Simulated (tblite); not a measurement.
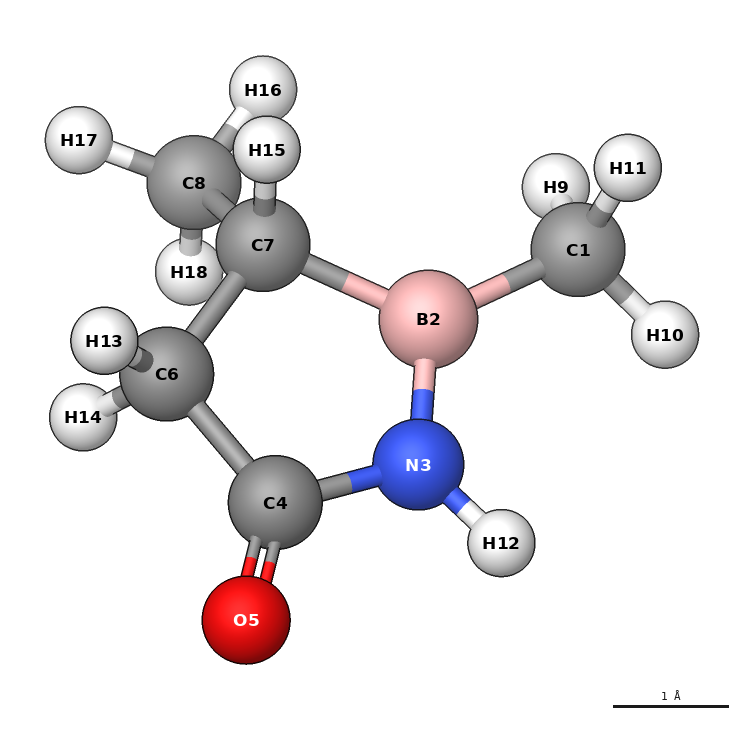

The atoms are numbered. The geometry was computed by an optimisation with GFN2-xTB. A GFN2-xTB frequency run at this geometry shows a minimum.

Which atoms are bonded, and how long are the bonds? Leave out bonds to hydrogen.

```csv
bond,length (Å),order
C1–B2,1.573,single
B2–N3,1.406,single
B2–C7,1.598,single
N3–C4,1.382,single
C4–O5,1.205,double
C4–C6,1.512,single
C6–C7,1.540,single
C7–C8,1.531,single
```

The GFN2-xTB harmonic vibrations run behind this (18 atoms in its input) took 0.91 s of wall time on one thread of Arm Neoverse N1, with a peak memory of 0.18 GiB. The host was shared with other jobs.
